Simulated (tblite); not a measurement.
Molecular dynamics of C2H12AlNSSi (part 1 of 3)

The run: molecular dynamics of C2H12AlNSSi, SMILES C[S+](C)[AlH2-][NH][SiH3]. Method and program: GFN2-xTB Langevin dynamics, gas phase (tblite 0.8.0).

It belongs to a series of runs on one base structure; here: H on Al replaced by NHSiH3.

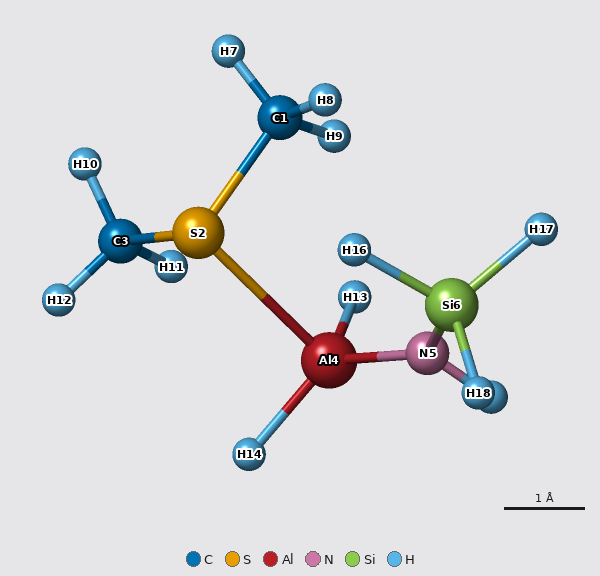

Fig. 1: The starting structure (ball-and-stick view, seen at a tilt; atoms are numbered from 1 in the order of the input). Sticks mark near contacts.

## Key numbers

```tsv
quantity	value
outcome	finished
mean temperature over the second half	285 K
trajectory	41 frames kept, 1000 fs
hardware	1 CPU thread, shared host
wall time	17 s
peak memory	0.19 GiB
```

## The input
```
{"job": {"kind": "md", "xc": "GFN2-xTB", "basis": "xTB", "temperature": 300, "steps": 2000, "every": 50}, "charge": 0, "multiplicity": 1}
C     -0.859935     1.572268    -0.574428
S     -0.991381     0.179606     0.575859
C     -2.606754    -0.484284     0.088676
Al     0.150786    -1.390553    -0.937990
N      1.843823    -0.766581    -0.765540
Si     2.859166     0.310770     0.144658
H     -1.731984     2.209094    -0.459693
H      0.039723     2.115852    -0.305003
H     -0.775257     1.201735    -1.595511
H     -3.338151     0.318192     0.091881
H     -2.537076    -0.945087    -0.897507
H     -2.875134    -1.233158     0.827355
H     -0.624246    -0.975516    -2.239586
H     -0.353276    -2.678048    -0.224831
H      2.416534    -1.273920    -1.434676
H      2.003311     0.935484     1.159153
H      3.405685     1.341016    -0.753669
H      3.965407    -0.430553     0.759676
```

The first line tells a small driver script what to run in tblite; the rest is the geometry in Å.

Launch command:
```bash
OMP_NUM_THREADS=1 python <driver script> task.json out
```

## Output
```
t/fs     T/K      E/eV
    0.0   254.5   -528.81786
   25.0   208.5   -528.53048
   50.0   154.7   -528.48203
   75.0   157.6   -528.38241
  100.0   228.3   -528.43301
  125.0   256.5   -528.41771
  150.0   241.6   -528.31950
  175.0   284.4   -528.40253
  200.0   209.2   -528.27186
  225.0   277.3   -528.25664
  250.0   319.6   -528.35356
  275.0   216.6   -527.99486
  300.0   316.1   -527.99217
  325.0   333.3   -528.04308
  350.0   368.8   -528.11381
  375.0   245.2   -528.03393
  400.0   256.4   -528.03222
  425.0   291.7   -528.11153
  450.0   288.9   -528.23268
  475.0   280.3   -528.11460
  500.0   367.5   -528.04877
  525.0   297.5   -527.84929
  550.0   267.3   -528.00779
  575.0   325.1   -527.98155
  600.0   303.3   -527.97968
  625.0   260.1   -528.07705
  650.0   345.3   -528.24045
  675.0   272.5   -528.24161
  700.0   359.0   -528.28855
  725.0   259.6   -527.87453
  750.0   301.7   -528.02249
  775.0   343.2   -528.21789
  800.0   294.0   -528.19823
  825.0   290.7   -528.19348
  850.0   226.4   -528.05491
  875.0   282.0   -528.15911
  900.0   233.8   -528.14704
  925.0   266.4   -528.29886
  950.0   211.9   -528.14343
  975.0   232.7   -528.03265
 1000.0   245.3   -528.33525
```

## Trajectory as extended XYZ (Å, eV, eV/Å), 41 frames, from step=0 to step=40
```
18
Properties=species:S:1:pos:R:3:forces:R:3 step=0 time_fs=0.0 energy=-528.81786 temperature=254.5
C    -0.8599    1.5723   -0.5744   -0.0033  -0.0071   0.0051
S    -0.9914    0.1796    0.5759    0.0003   0.0016  -0.0012
C    -2.6068   -0.4843    0.0887    0.0002   0.0019   0.0017
Al    0.1508   -1.3906   -0.9380   -0.0004   0.0009   0.0012
N     1.8438   -0.7666   -0.7655   -0.0046  -0.0032   0.0073
Si    2.8592    0.3108    0.1447   -0.0025  -0.0019  -0.0054
H    -1.7320    2.2091   -0.4597   -0.0006   0.0025   0.0000
H     0.0397    2.1159   -0.3050    0.0015   0.0022   0.0022
H    -0.7753    1.2017   -1.5955   -0.0006  -0.0024  -0.0087
H    -3.3382    0.3182    0.0919    0.0007  -0.0033   0.0013
H    -2.5371   -0.9451   -0.8975    0.0014  -0.0010   0.0011
H    -2.8751   -1.2332    0.8274    0.0009   0.0036  -0.0044
H    -0.6242   -0.9755   -2.2396   -0.0037   0.0001  -0.0003
H    -0.3533   -2.6780   -0.2248    0.0001   0.0027  -0.0012
H     2.4165   -1.2739   -1.4347    0.0047  -0.0028  -0.0063
H     2.0033    0.9355    1.1592   -0.0006   0.0016   0.0083
H     3.4057    1.3410   -0.7537    0.0063   0.0025   0.0001
H     3.9654   -0.4306    0.7597    0.0003   0.0022  -0.0007
18
Properties=species:S:1:pos:R:3:forces:R:3 step=1 time_fs=25.0 energy=-528.53048 temperature=208.5
C    -0.9163    1.5330   -0.5548   -0.7698  -1.1472  -1.6878
S    -0.9990    0.1363    0.5749    0.0463  -0.1119   0.6700
C    -2.6386   -0.5040    0.1748   -0.0850   0.2150  -1.4242
Al    0.1398   -1.3286   -0.9404    0.2823  -0.5556  -0.6229
N     1.9154   -0.8458   -0.8268    0.2244  -0.2173   0.2055
Si    2.8568    0.3154    0.0985   -0.2032  -0.4133  -0.1711
H    -1.9754    1.8214   -0.7685    1.0980   0.2162   0.2340
H    -0.2990    2.2652   -0.1000    0.1856   0.7232   0.1912
H    -0.4440    1.1397   -1.5154   -0.4482   0.6606   0.8973
H    -3.3173    0.3373    0.2034   -0.2458   0.1057   0.2086
H    -2.6709   -0.9105   -0.8670    0.2318   0.0645   0.7166
H    -2.9290   -1.2520    0.8792   -0.0051  -0.3634   0.3673
H    -0.5425   -0.8512   -2.2904   -0.0096   0.0402   0.1652
H    -0.5754   -2.6286   -0.3685    0.2924   0.1918   0.0445
H     2.5342   -1.5162   -1.3144   -0.5018   0.5667   0.2681
H     1.9334    0.7799    1.1440    0.0259   0.1238  -0.0100
H     3.3689    1.4384   -0.7037   -0.1330  -0.0228  -0.0742
H     4.0254   -0.3409    0.6894    0.0147  -0.0761   0.0219
18
Properties=species:S:1:pos:R:3:forces:R:3 step=2 time_fs=50.0 energy=-528.48203 temperature=154.7
C    -1.0030    1.5546   -0.4553    1.0621  -1.3945  -1.2478
S    -0.9893    0.0851    0.6338   -0.6258  -0.0339  -0.2765
C    -2.6950   -0.5056    0.2790    0.4871   0.3404  -1.0745
Al    0.1671   -1.3657   -1.0077   -0.2878  -0.1913   0.1111
N     1.8987   -0.8821   -0.8553   -0.5375   0.4214   0.5192
Si    2.7842    0.2879    0.0538    0.2554   0.9798   0.0421
H    -1.9921    1.6428   -0.8955    0.1769   0.4499   0.3945
H    -0.6184    2.2891    0.2006   -0.1653   1.1745   0.1294
H    -0.2594    1.3928   -1.3088   -0.7734   0.1251   0.9746
H    -3.4487    0.2376    0.5572    0.3847  -0.1484  -0.1444
H    -2.7302   -0.7828   -0.8018   -0.1118   0.3171   0.7193
H    -2.8063   -1.3885    0.8504   -0.2398  -0.7889   0.5841
H    -0.6643   -0.7063   -2.1703   -0.0021  -0.2329  -0.0461
H    -0.3028   -2.7035   -0.3064   -0.0009   0.1917  -0.2122
H     2.5485   -1.3783   -1.4219    0.3796  -0.5202  -0.5445
H     1.9220    0.9054    1.1098    0.1811  -0.2615  -0.3564
H     3.2166    1.3856   -0.9032   -0.1374  -0.4299   0.4499
H     3.9735   -0.3273    0.6551   -0.0451   0.0017  -0.0220
18
Properties=species:S:1:pos:R:3:forces:R:3 step=3 time_fs=75.0 energy=-528.38241 temperature=157.6
C    -1.0107    1.6049   -0.3003    1.6171  -0.0962   0.9182
S    -0.9971    0.0716    0.6929    0.4627  -0.0794  -0.4853
C    -2.6358   -0.5637    0.3067   -0.3896  -0.8702   1.2048
Al    0.1528   -1.4328   -1.0414   -0.4243  -0.3056   0.1208
N     1.8472   -0.8250   -0.8711    0.5247   0.0807  -0.5753
Si    2.7898    0.3293    0.0504   -0.5034  -0.7928   0.5355
H    -1.8391    1.5497   -0.9404   -1.2676   0.5368  -0.2919
H    -0.8707    2.4181    0.4287   -0.6894  -0.1141  -0.6407
H    -0.1403    1.6085   -0.9500    0.3634  -0.1313  -0.0270
H    -3.3870    0.0473    0.8669    0.5125  -0.6160  -0.6479
H    -2.8229   -0.6271   -0.7618    0.0131   0.0802   0.0868
H    -2.5750   -1.6068    0.7397   -0.4325   1.0224  -0.4982
H    -0.8075   -1.2214   -2.3215    0.2850   0.2337   0.4290
H    -0.1593   -2.7417   -0.2363   -0.0591   0.1076  -0.0667
H     2.4397   -1.2840   -1.5970   -0.4756   0.4508   0.7413
H     1.9049    1.0497    0.9937    0.0398  -0.2577  -0.0699
H     3.3206    1.3256   -0.8102    0.4749   0.7116  -0.7418
H     3.8767   -0.3835    0.7339   -0.0518   0.0394   0.0083
18
Properties=species:S:1:pos:R:3:forces:R:3 step=4 time_fs=100.0 energy=-528.43301 temperature=228.3
C    -1.0657    1.6221   -0.2161    0.3927  -0.5413   0.5152
S    -0.9468    0.0246    0.6731   -0.2748  -0.6763   0.2980
C    -2.6050   -0.7258    0.3667    0.2716   0.5007   1.2919
Al    0.2013   -1.4797   -0.9920   -0.2521   0.6205   0.0518
N     1.8128   -0.6557   -0.9433    0.0632   0.1685   0.7893
Si    2.8434    0.3416    0.0771    0.1787   0.2143  -1.7478
H    -1.8458    1.5062   -0.9503   -0.2328   0.4260   0.0403
H    -1.1638    2.4144    0.5401   -0.3107  -0.3146  -0.5747
H    -0.1049    1.6929   -0.7055    0.1751   0.2369  -0.2171
H    -3.3244   -0.0880    0.8890    0.0476  -0.2504  -0.1978
H    -2.7678   -0.7569   -0.6697   -0.2516   0.0864  -1.3226
H    -2.6586   -1.7472    0.7411    0.3109   0.2195   0.2031
H    -0.7622   -0.9168   -2.0750   -0.0505  -0.0846  -0.2365
H    -0.1576   -2.8536   -0.3846    0.0257  -0.0599   0.0929
H     2.3824   -1.1533   -1.6008    0.4100  -0.1706  -0.4923
H     1.9604    0.7678    1.1024   -0.5827   0.5830   0.6638
H     3.4268    1.4389   -0.8608   -0.4023  -0.7192   0.7723
H     3.8927   -0.4253    0.6999    0.4819  -0.2388   0.0702
18
Properties=species:S:1:pos:R:3:forces:R:3 step=5 time_fs=125.0 energy=-528.41771 temperature=256.5
C    -1.1130    1.5402   -0.1335   -0.4487  -1.9294  -1.5860
S    -0.9574   -0.0921    0.6958    0.7289   0.1960   0.6969
C    -2.5763   -0.8653    0.4981    0.5877  -0.0382  -1.0614
Al    0.2188   -1.4403   -0.9723    0.7970   0.1435   0.5447
N     1.8740   -0.5892   -0.9447   -1.1467  -1.0526  -0.9695
Si    2.9226    0.3103    0.0404    0.2832   0.2261   1.7371
H    -1.7762    1.3519   -1.0172    0.4855   0.4882   0.7216
H    -1.5285    2.1713    0.5877   -0.5061   1.1077   0.6485
H    -0.1285    1.8157   -0.4814    0.1178   0.1136   0.1266
H    -3.3616   -0.3500    0.9898   -0.5071   0.6639   0.2749
H    -2.6933   -0.9181   -0.5861   -0.4931  -0.1931   0.1069
H    -2.4999   -1.8499    0.9161    0.1554  -0.4661   0.0932
H    -0.6573   -1.0942   -2.1536   -0.4093   0.1758  -0.4643
H    -0.0729   -2.7926   -0.2315    0.0397   0.0722  -0.0777
H     2.3107   -0.9428   -1.8085    0.0088   0.2973   0.4606
H     2.0901    0.8510    1.2105    0.4013  -0.4635  -0.6277
H     3.5015    1.4756   -0.5525    0.1879   0.6876  -0.6374
H     4.1060   -0.4682    0.4825   -0.2823  -0.0290   0.0131
18
Properties=species:S:1:pos:R:3:forces:R:3 step=6 time_fs=150.0 energy=-528.31950 temperature=241.6
C    -1.1912    1.4187   -0.0623   -0.4512   0.1004   0.0722
S    -0.9401   -0.1758    0.7535   -0.8656   0.2550   0.6135
C    -2.5743   -1.0049    0.5083    1.0161  -0.7414  -0.8856
Al    0.2517   -1.3337   -0.9682   -0.3118  -0.8130   0.2386
N     1.8804   -0.6018   -1.0092    0.2333   0.8710   1.1315
Si    3.0034    0.2912    0.0597   -0.1461  -1.0378  -1.0455
H    -1.5449    1.2460   -1.0753   -0.0895  -0.0200  -0.0800
H    -1.9333    2.0311    0.5000    0.8311  -0.3709  -0.3705
H    -0.1864    1.8259   -0.1235   -0.1789   0.4117   0.1835
H    -3.3938   -0.5813    1.0982    0.3707   0.2850  -0.7048
H    -2.6813   -1.1274   -0.6427   -0.3134   0.2262   2.0291
H    -2.3370   -1.9756    0.9769   -0.3201   0.1384  -0.5013
H    -0.8734   -1.0692   -2.0022   -0.0066   0.1757  -0.3142
H     0.0802   -2.6743   -0.1565    0.0491  -0.0028  -0.1660
H     2.2377   -0.7210   -1.9363    0.4753   0.0013  -0.4602
H     2.3324    0.5060    1.3384   -0.0724   0.1403  -0.0147
H     3.2955    1.5319   -0.7163    0.1069  -0.2586   0.3813
H     4.1550   -0.6633    0.2702   -0.3268   0.6395  -0.1069
18
Properties=species:S:1:pos:R:3:forces:R:3 step=7 time_fs=175.0 energy=-528.40253 temperature=284.4
C    -1.3103    1.3064   -0.0955   -0.9291  -0.7576   0.9652
S    -1.0102   -0.2324    0.8834   -0.1606  -0.1958  -0.7551
C    -2.5388   -1.1338    0.3875    0.2615   0.2400   1.2412
Al    0.2514   -1.3295   -0.9833    0.3748   0.5111  -0.7808
N     1.9317   -0.5526   -0.9733    0.3332  -0.6507  -1.2314
Si    3.1236    0.2345    0.0077   -0.8606   0.5591  -0.0083
H    -1.4329    1.1331   -1.1542    0.3475  -0.2581  -0.2104
H    -2.2678    1.7070    0.2840    0.7237   0.1714  -0.0093
H    -0.4303    1.8537    0.1578    0.1634   0.7820  -0.1158
H    -3.3374   -0.4953    0.7854   -0.0260  -0.2572  -0.5989
H    -2.4700   -1.2310   -0.6879   -0.3990  -0.2072  -0.0705
H    -2.5946   -2.0897    0.9393    0.2445   0.4056  -0.5502
H    -0.6988   -0.6499   -2.1769    0.2667  -0.4390   0.5460
H     0.0656   -2.8489   -0.6559   -0.1406   0.2203   0.1040
H     2.3753   -0.7502   -1.9150   -0.7800   0.1904   1.1884
H     2.3591    0.4127    1.2326    0.0221   0.0365   0.3972
H     3.3659    1.5659   -0.5602    0.1208   0.0793  -0.1026
H     4.3907   -0.4072    0.2135    0.4374  -0.4299  -0.0087
18
Properties=species:S:1:pos:R:3:forces:R:3 step=8 time_fs=200.0 energy=-528.27186 temperature=209.2
C    -1.3509    1.2141   -0.0204   -0.2243  -0.3860  -0.7562
S    -1.1150   -0.2424    0.9798    0.9260  -0.6867   0.1256
C    -2.5183   -1.1328    0.2854    0.0849   0.5860   1.1873
Al    0.3405   -1.2947   -0.9937   -1.0646  -0.0025  -0.0200
N     1.9720   -0.5841   -0.9155   -0.4717   0.3028   1.4243
Si    3.1940    0.2264   -0.0061    0.9086  -0.3622   0.6020
H    -1.3239    0.8675   -1.0639    0.5289   0.4292   0.0711
H    -2.3767    1.4748    0.1273   -0.4695   0.8750   0.4070
H    -0.6211    1.9732    0.2163   -0.1091   0.0662  -0.0246
H    -3.3730   -0.5131    0.4295   -0.6805   0.5262  -0.2648
H    -2.2939   -1.3659   -0.7055    0.1294  -0.2956  -1.7193
H    -2.7059   -2.0154    0.8293    0.1084  -1.1103   0.7116
H    -0.5949   -0.5744   -2.0918    0.2286  -0.3006   0.0677
H    -0.0794   -2.7676   -0.7112    0.1021   0.0831   0.1016
H     2.2501   -0.6195   -1.8572    0.4985  -0.1012  -1.4551
H     2.7968    0.4157    1.4229   -0.0024  -0.0479  -0.6337
H     3.6720    1.4237   -0.6807   -0.2735   0.4867  -0.0664
H     4.4301   -0.5988   -0.1256   -0.2198  -0.0624   0.2419
18
Properties=species:S:1:pos:R:3:forces:R:3 step=9 time_fs=225.0 energy=-528.25664 temperature=277.3
C    -1.3406    1.2904    0.0642    1.8486  -1.3834  -0.1117
S    -1.2156   -0.2811    1.0115    0.0425   0.2572  -0.5390
C    -2.5737   -1.1367    0.1681    0.6266  -0.4915  -0.1390
Al    0.2921   -1.2722   -0.9726    0.8545  -0.1537   1.1485
N     1.9727   -0.5615   -0.8495    0.6391  -0.0153  -0.7166
Si    3.3246    0.2205    0.0009   -1.1841   0.3180  -0.6584
H    -1.1313    1.0292   -0.9789    0.6386   0.2661   0.0291
H    -2.3314    1.5655    0.0541   -2.0066   1.0512   0.5590
H    -0.6279    1.9685    0.5352   -0.3473   0.0194  -0.4091
H    -3.4761   -0.5590    0.1282   -0.1463   0.4066  -0.1543
H    -2.1873   -1.4747   -0.7965   -0.2559   0.3280  -0.3280
H    -2.7759   -2.0439    0.6949   -0.1182  -0.4877   0.6583
H    -0.4930   -0.8738   -2.2015   -0.4606   0.1858  -0.4053
H     0.0539   -2.6574   -0.2740   -0.1260   0.0540  -0.2596
H     2.3322   -0.8660   -1.7927   -0.3646   0.3676   1.0439
H     2.8444    0.4083    1.3745   -0.0618   0.2839  -0.1239
H     3.6901    1.4696   -0.8023   -0.1656  -0.6706   0.5657
H     4.4248   -0.6946    0.1133    0.5872  -0.3358  -0.1597
18
Properties=species:S:1:pos:R:3:forces:R:3 step=10 time_fs=250.0 energy=-528.35356 temperature=319.6
C    -1.1867    1.3647    0.1271   -0.5847   0.0514   0.1240
S    -1.2196   -0.2740    0.8771    0.2013  -0.8745   0.2007
C    -2.5853   -1.2115    0.1311   -0.5572  -0.3210  -0.4696
Al    0.3007   -1.2806   -0.8390    0.4617   0.1796  -0.0155
N     1.9777   -0.5385   -0.7853   -0.6200  -0.0389   0.1115
Si    3.3655    0.1607   -0.0267    0.1400   0.0438  -0.1518
H    -0.8436    1.3280   -0.9070    0.0690   0.0234   0.0711
H    -2.1857    1.8462    0.1931    0.7532  -0.2461   0.0785
H    -0.4474    1.8031    0.7990   -0.1928   0.5336  -0.4037
H    -3.4619   -0.5132    0.0941    0.7377  -0.8333  -0.1960
H    -2.2624   -1.6085   -0.8873   -0.5482   0.5792   1.0705
H    -2.8258   -2.0914    0.7869    0.3207   0.9933  -0.5141
H    -0.6051   -0.7743   -2.0162    0.0050   0.0363  -0.0594
H     0.1179   -2.7496   -0.3615   -0.1276   0.0295   0.0171
H     2.3241   -0.8818   -1.6693   -0.0995  -0.2011  -0.4012
H     2.8351    0.8400    1.1415   -0.0111  -0.2315   0.4991
H     3.9496    1.3054   -0.7406    0.0671  -0.0302  -0.3160
H     4.3548   -0.9415   -0.0768   -0.0148   0.3067   0.3548
18
Properties=species:S:1:pos:R:3:forces:R:3 step=11 time_fs=275.0 energy=-527.99486 temperature=216.6
C    -0.9846    1.3860    0.1497   -1.8336  -0.3894  -0.7599
S    -1.1582   -0.3138    0.8222    0.1483   0.3123   0.4518
C    -2.6143   -1.2285    0.1627    0.4744   0.8221  -0.5351
Al    0.3313   -1.2966   -0.7272   -0.3434   0.1380  -0.8539
N     1.9916   -0.5290   -0.6825   -0.2967  -0.6533  -0.2555
Si    3.4529    0.1352   -0.0487    1.0906  -0.2472   0.9901
H    -0.4061    1.4288   -0.7760   -0.3478  -0.2545  -0.0853
H    -2.0291    1.8164    0.0505    1.3531  -0.3623   0.0028
H    -0.4251    1.8791    0.8947    0.3654   0.6272   0.8714
H    -3.4735   -0.5388    0.2173    0.3893  -0.5925  -0.2989
H    -2.3799   -1.6673   -0.8359   -0.3391   0.5694   0.5599
H    -2.6818   -2.0209    0.8841   -0.3219  -0.2810   0.2255
H    -0.5172   -0.6228   -2.0320    0.3959  -0.4153   0.5600
H    -0.2067   -2.7066   -0.2341    0.3774   0.0439  -0.1810
H     2.1935   -0.8612   -1.6340   -0.0428   0.1205   0.1790
H     3.0806    0.5913    1.3364   -0.0849   0.2407  -0.7423
H     4.0104    0.8428   -1.2234   -0.1796   0.2827   0.2966
H     4.7200   -0.6465    0.3841   -0.8047   0.0386  -0.4252
18
Properties=species:S:1:pos:R:3:forces:R:3 step=12 time_fs=300.0 energy=-527.99217 temperature=316.1
C    -0.9773    1.2565    0.1053    0.1432  -0.4566  -0.7612
S    -1.0750   -0.3641    0.9039    0.2049   0.0829   0.6919
C    -2.6007   -1.1215    0.2161    1.3406   0.0653   0.9778
Al    0.3545   -1.3164   -0.8096    0.1462  -0.1161  -0.4992
N     2.0197   -0.6042   -0.6341    0.3215   0.3010  -0.8844
Si    3.5676    0.1243   -0.0859   -2.6012   1.6035  -0.8111
H    -0.3636    1.0817   -0.7700   -0.0449   0.0593  -0.7333
H    -1.9587    1.6028   -0.1497   -0.4039   0.1316  -0.1033
H    -0.4390    2.0067    0.6374    0.1304   0.1657   1.0093
H    -3.3413   -0.3760    0.2890   -0.9214   0.5356  -0.3022
H    -2.3607   -1.5235   -0.7347   -0.1383  -0.1159  -1.0398
H    -2.7850   -1.9252    0.9035   -0.2879  -0.3490   0.2688
H    -0.5960   -0.8994   -2.1717    0.4488  -0.0905   0.8081
H     0.2600   -2.7991   -0.3223   -0.2404   0.1064  -0.0611
H     2.1324   -0.9488   -1.6217    0.2888   0.3741   0.9049
H     3.2755    0.9224    1.0951   -0.1137  -0.2024   0.4775
H     3.9592    1.2731   -0.9594    0.1362  -0.6232  -0.1778
H     4.3017   -1.0291    0.0764    1.5911  -1.4719   0.2351
```

Hardware: one thread of Intel Xeon Platinum 8488C. The machine was shared with other jobs.
